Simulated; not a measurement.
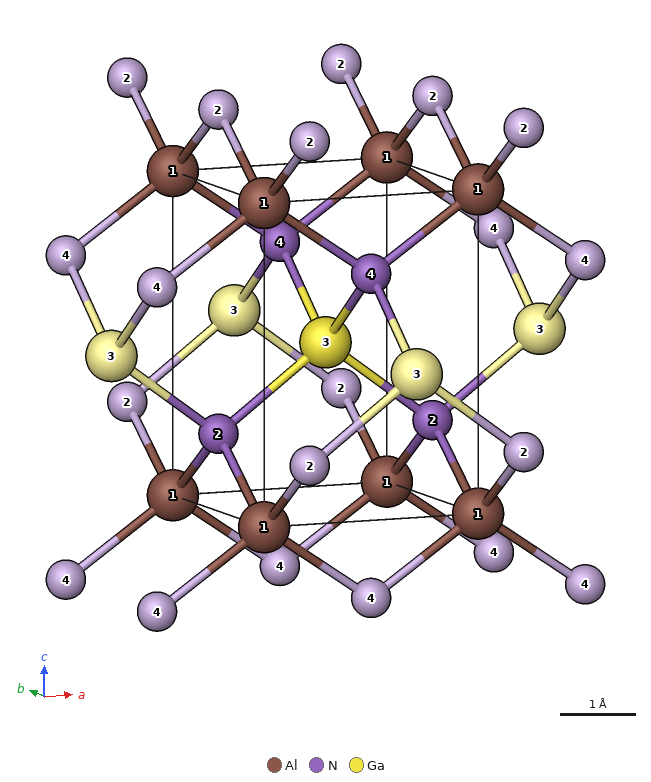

Fig. 1: The structure as given in the input (ball-and-stick view of the cell of the calculation, seen slightly off an axis; neighbours outside the cell are drawn fainter; atoms are numbered from 1 in the order of the input). An atom can appear more than once, as a periodic image. Near neighbours in the periodic cell (some may lie outside the picture): Al has 4 N at 1.89 Å; N has 2 Al at 1.89 Å and 2 Ga at 1.95 Å; Ga has 4 N at 1.95 Å.

## Single-point calculation, with input and output: AlGaN2 (part 1 of 2)

AlGaN2 (P-4m2, 4 atoms in the cell), computed with DFT, HSE06, plane waves, PAW, no spin polarisation (unnamed code).

The structure was built on a prototype by a generator; it need not be a known phase. The geometry comes from this level: r2SCAN. Figures and captions count atoms from 1; the log counts them from 0 in places.

**Input**
```yaml
crystal:
  lattice:
    - [3.1384692145, 0.0, 0.0]
    - [0.0, 3.1384692145, 0.0]
    - [0.0, 0.0, 4.42272072]
  atoms:
    - { symbol: Al, position: [0.0, 0.0, 0.0] }
    - { symbol: "N", position: [0.0, 0.5, 0.2390927587] }
    - { symbol: Ga, position: [0.5, 0.5, 0.5] }
    - { symbol: "N", position: [0.5, 0.0, 0.7609072413] }
kpoints:
  mp_grid: { grid: [4, 4, 4] }
  band_path:
    path:
      - [0.0, 0.0, 0.0]
      - [0.0, 0.5, 0.0]
      - [0.5, 0.5, 0.0]
      - [0.0, 0.0, 0.5]
      - [0.0, 0.5, 0.5]
      - [0.5, 0.5, 0.5]
    npoints: 1
hamiltonian:
  xc: hse06
scf:
  occupations: { method: fixed }
  n_extra_bands: 5
output:
  forces: true
  stress: true
  eigenvalues: true
  write_density: true
  write_potential: true
  elf: true
  volumetric_format: npy
```

Run as:
```bash
dft run input.yaml --threads 4 --pin off --max-ram 3686MiB --backend cpu --events-out ev --progress --plain --runs-dir out
```

**Log**
```
Warning: output.stress: scf.convergence.dr2_threshold = 1e-7 eV (the SCF's general default) is looser than the 4e-10 eV advised for a printed stress (1e-10 eV for each atom of the cell: 4). What an SCF threshold leaves in a stress goes as its square root, and in the free energy as the threshold itself, and one threshold admits the most on a small cell: of the crystals measured, under no hybrid functional and no lock of the moments, on runs that ended without the residual-converged pass, on stresses that held no estimate of that error, the worst erred by over 100 MPa in a component at 1e-7 eV an atom and by under 5 at 1e-10. Set scf.convergence.dr2_threshold to 4e-10 eV or tighter. The threshold is an SCF's pass mark: one that does not reach it within its budget of iterations ends unconverged, or closes short of it on a stop that the run arms, and scf.convergence.dr2_threshold's page says what that costs each kind of run
Warning: output.stress: scf.exx.energy_threshold = 1e-6 eV is looser than the 4e-8 eV advised for a stress under a hybrid functional (1e-8 eV for each atom of the cell: 4). Every SCF of the exchange loop can meet its threshold on dr2 while the loop round them stops early: no threshold on dr2 bounds what that leaves in the stress. Set scf.exx.energy_threshold to 4e-8 eV or tighter. The threshold is the loop's pass mark: a loop that does not reach it within its budget of cycles ends unconverged, and scf.exx.energy_threshold's page has the law
scf.n_extra_bands = 5 over 13 filled bands (N_el = 26.0): the run solves 18 bands
Engine: dft, aarch64-unknown-linux-gnu
Pseudopotentials: kind: paw
Pseudopotential: Al, paw, valence charge 3, recommended cutoff 420 eV (normal), Al.paw
Pseudopotential: N, paw, valence charge 5, recommended cutoff 420 eV (normal), N.paw
Pseudopotential: Ga, paw, valence charge 13, recommended cutoff 420 eV (normal), Ga.paw
Functional definition: HSE06
  parameter a = 0.25
  parameter omega = 0.11/bohr
  exchange = pbe_x - a*pbe_x_sr(omega) + a*exact_x_sr(omega)
  correlation = pbe_c
davidson cushion auto → on  (no smearing: the cushion is to keep the highest requested band from converging to the state above it; pin scf.eigensolver.cushion to override)
Crystal: 4 atoms, lattice volume = 43.564 Å³
Basis set: ecut = 420 eV, 855 PW (Γ), exchange–correlation on 48×48×60 points (8 copies of the dense FFT grid, shifted against one another)
Bands: 18, of which v1, the nominal top of the filled ones, is band 13 counted from 1 (12 counted from 0)
Symmetry: 8 space group operations
Space group: P-4m2 (ITA 115), of the structure as read, at distance tolerance 3.5e-5 Å
k-points: 18 of 64 (time reversal used)
Non-local potential: Al, projectors of the file, l = 0: 2, l = 1: 2, l = 2: 1
Non-local potential: N, projectors of the file, l = 0: 2, l = 1: 2, l = 2: 1
Non-local potential: Ga, projectors of the file, l = 0: 2, l = 1: 2, l = 2: 3, l = 3: 1
PAW form: soft (Blöchl's): semilocal exchange-correlation on the pseudo side does not see the compensation charge
PAW frozen core: Al, regenerated for the run's functional, and the local potential with it (the file was generated under x = pbe(κ = 0.804, μ = 0.2195149727645171), c = pbe(β = 0.06672455060314922))
PAW frozen core: N, regenerated for the run's functional, and the local potential with it (the file was generated under x = pbe(κ = 0.804, μ = 0.2195149727645171), c = pbe(β = 0.06672455060314922))
PAW frozen core: Ga, regenerated for the run's functional, and the local potential with it (the file was generated under x = pbe(κ = 0.804, μ = 0.2195149727645171), c = pbe(β = 0.06672455060314922))
PAW one-centre angular grid: Al, 110 points (default); XC on 64 Gauss nodes
PAW one-centre angular grid: N, 110 points (default); XC on 64 Gauss nodes
PAW one-centre angular grid: Ga, 590 points (default); XC on 64 Gauss nodes
Initial density: superposition of atomic densities (neutral atoms: chi_scale 0, normalization atom), corrected by the library's trained network
Initial wavefunctions: pseudopotential atomic-orbital guess
Functional: x = pbe(κ = 0.804, μ = 0.2195149727645171), c = pbe(β = 0.06672455060314922), warm-up for x = pbe(κ = 0.804, μ = 0.2195149727645171) + 0.25 (exact − pbe) at short range (hse, ω = 0.20786987370883472 Å⁻¹), c = pbe(β = 0.06672455060314922); HSE06 as pw.x's `hse` composes it (authors' and Libxc's form: `xc: wpbeh`)
SCF iter   1: F=—  HF=-5092.055958 eV  |F-HF|=—  |Δ(HF+E_count)|=         —  Δρ=1.77e-3  dr2=1.09e-3  ethr=1.77e-3  ⟨swp⟩=8.2  Hψ=1622  notcnv=0
preconditioner: auto → none  [insulator: Δε(μ)=2.849 eV  Ē_g=16.404 eV  n_scr=14 (ndim 8)  ℏωp=28.7 eV  f_vac=0.000]
SCF iter   2: F=-5092.056430 eV  HF=-5092.056509 eV  |F-HF|=7.85e-5  |Δ(HF+E_count)|=   5.51e-4  Δρ=1.05e-3  dr2=2.58e-4  ethr=4.20e-6  ⟨swp⟩=5.4  Hψ=1245  notcnv=0  defer=1
SCF 1 stopped early in 2 iterations: F = -5092.056430 eV  dr2 = 2.58e-4
  greatest PAW one-centre occupation: 0.995 electrons in one spin orbital (limit 2), on the Ga atom at site 2 (counted from 0), in its partial waves of l = 2
Initial density: handed on by an earlier stage of this run
Initial wavefunctions: those handed on with the density
Functional: x = pbe(κ = 0.804, μ = 0.2195149727645171) + 0.25 (exact − pbe) at short range (hse, ω = 0.20786987370883472 Å⁻¹), c = pbe(β = 0.06672455060314922); HSE06 as pw.x's `hse` composes it (authors' and Libxc's form: `xc: wpbeh`)
Exchange kernel: α = 0.2500, screened, ω = 0.2079 Å⁻¹, Wigner–Seitz truncation, v(0) = 1008.3269 eV·Å³, q-mesh 4×4×4, nearest image of the exchange supercell L = 12.55 Å, pair-density grid 15×15×24, without the augmentation charges, whose exchange is taken in its separable form by FFT convolution over the k-point mesh (sized by the pseudopotential files, 24×24×30 at the most), smooth part of the exact exchange by density-matrix convolution
Frozen-core exchange: fock
SCF iter   1: F=—  HF=-5093.027106 eV  |F-HF|=—  |Δ(HF+E_count)|=         —  Δρ=1.35e-2  dr2=3.20e-2  ethr=9.92e-6  ⟨swp⟩=7.6  Hψ=1564  notcnv=0
preconditioner: auto → none  [insulator: Δε(μ)=4.133 eV  Ē_g=19.187 eV  n_scr=14 (ndim 8)  ℏωp=28.7 eV  f_vac=0.000]
SCF iter   2: F=—  HF=-5093.011866 eV  |F-HF|=—  |Δ(HF+E_count)|=   1.52e-2  Δρ=3.63e-3  dr2=4.29e-3  ethr=9.92e-6  ⟨swp⟩=4.0  Hψ=1220  notcnv=0
SCF iter   3: F=—  HF=-5093.021636 eV  |F-HF|=—  |Δ(HF+E_count)|=   9.77e-3  Δρ=3.33e-3  dr2=1.95e-3  ethr=9.92e-6  ⟨swp⟩=4.0  Hψ=1116  notcnv=0
SCF iter   4: F=—  HF=-5093.021199 eV  |F-HF|=—  |Δ(HF+E_count)|=   4.37e-4  Δρ=1.15e-3  dr2=3.24e-4  ethr=7.06e-6  ⟨swp⟩=2.0  Hψ=720  notcnv=0
SCF iter   5: F=—  HF=-5093.021191 eV  |F-HF|=—  |Δ(HF+E_count)|=   7.32e-6  Δρ=2.27e-4  dr2=3.31e-5  ethr=7.93e-7  ⟨swp⟩=3.3  Hψ=937  notcnv=0
SCF iter   6: F=—  HF=-5093.021345 eV  |F-HF|=—  |Δ(HF+E_count)|=   1.54e-4  Δρ=1.61e-4  dr2=4.97e-6  ethr=8.70e-8  ⟨swp⟩=4.2  Hψ=1198  notcnv=0
iter 7 solved again at ethr=3.89e-10 eV; its pass at ethr=1.83e-8 eV (dr2=1.01e-7 eV) is discarded
SCF iter   7: F=-5093.021341 eV  HF=-5093.021341 eV  |F-HF|=7.64e-8  |Δ(HF+E_count)|=   4.11e-6  Δρ=2.43e-5  dr2=3.08e-7  ethr=3.89e-10  ⟨swp⟩=3.3  Hψ=1736  notcnv=0  defer=1
SCF 2 stopped early in 7 iterations: F = -5093.021341 eV  dr2 = 3.08e-7
  Residual-converged pass: ⟨swp⟩=2.9  Hψ=669  notcnv=0  max |occ|·‖R‖ = 6.6e-6 eV (tolerance 6.7e-6 eV)  dr2=3.09e-7  dr2_onsite=3.11e-8  max |Δocc| = 0.0e0
  greatest PAW one-centre occupation: 0.996 electrons in one spin orbital (limit 2), on the Ga atom at site 2 (counted from 0), in its partial waves of l = 2
hybrid outer 1: dexx = +1.152e-2 eV, tail = 3.13e-5 eV
Exchange kernel: α = 0.2500, screened, ω = 0.2079 Å⁻¹, Wigner–Seitz truncation, v(0) = 1008.3269 eV·Å³, q-mesh 4×4×4, nearest image of the exchange supercell L = 12.55 Å, pair-density grid 15×15×24, without the augmentation charges, whose exchange is taken in its separable form by FFT convolution over the k-point mesh (sized by the pseudopotential files, 24×24×30 at the most), smooth part of the exact exchange by density-matrix convolution
Frozen-core exchange: fock
SCF iter   1: F=—  HF=-5093.021057 eV  |F-HF|=—  |Δ(HF+E_count)|=         —  Δρ=6.81e-5  dr2=2.08e-6  ethr=6.02e-7  ⟨swp⟩=3.1  Hψ=788  notcnv=0
preconditioner: auto → none  [insulator: Δε(μ)=4.176 eV  Ē_g=19.074 eV  n_scr=14 (ndim 8)  ℏωp=28.7 eV  f_vac=0.000]
SCF iter   2: F=—  HF=-5093.021058 eV  |F-HF|=—  |Δ(HF+E_count)|=   1.50e-7  Δρ=1.48e-5  dr2=9.07e-8  ethr=7.61e-9  ⟨swp⟩=4.1  Hψ=1168  notcnv=0
SCF iter   3: F=—  HF=-5093.021058 eV  |F-HF|=—  |Δ(HF+E_count)|=   5.58e-7  Δρ=1.20e-5  dr2=4.78e-8  ethr=1.24e-10  ⟨swp⟩=4.6  Hψ=1180  notcnv=0  defer=2
SCF iter   4: F=—  HF=-5093.021058 eV  |F-HF|=—  |Δ(HF+E_count)|=   1.13e-8  Δρ=2.14e-6  dr2=2.22e-9  ethr=1.24e-10  ⟨swp⟩=3.1  Hψ=874  notcnv=0
SCF iter   5: F=-5093.021058 eV  HF=-5093.021058 eV  |F-HF|=8.14e-10  |Δ(HF+E_count)|=   9.80e-9  Δρ=1.78e-6  dr2=1.22e-9  ethr=3.28e-12  ⟨swp⟩=4.9  Hψ=1241  notcnv=0  defer=3
SCF 3 converged in 5 iterations: F = -5093.021058 eV  dr2 = 1.22e-9
  Residual-converged pass: ⟨swp⟩=2.0  Hψ=609  notcnv=0  max |occ|·‖R‖ = 6.2e-7 eV (tolerance 6.3e-7 eV)  dr2=1.22e-9  dr2_onsite=1.15e-10  max |Δocc| = 0.0e0
```

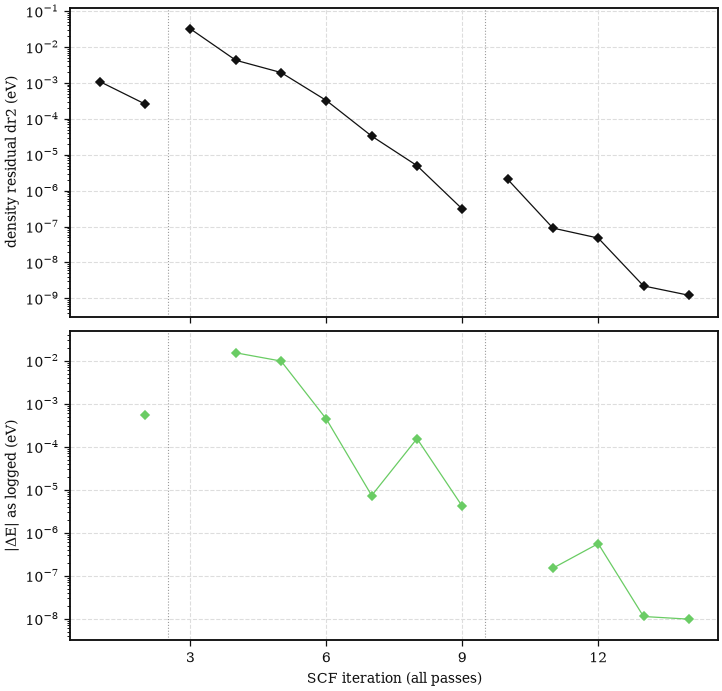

Fig. 2: Convergence of the self-consistent field: density residual dr2 and size of the energy change against the SCF iteration. The run starts with a semilocal functional; after that each stretch between dotted lines is one SCF of the hybrid functional between two exact rebuilds of the exchange operator by the outer loop. Early passes are stopped at a loose threshold. The passes take 2, 7 and 5 iterations.

Cost: the HSE06 single point behind this (4 atoms in its input) needed 11 s of wall time on 4 threads of Arm Neoverse V2, with a peak memory of 0.82 GiB. The host was shared with other jobs. The unnamed code was a development build.
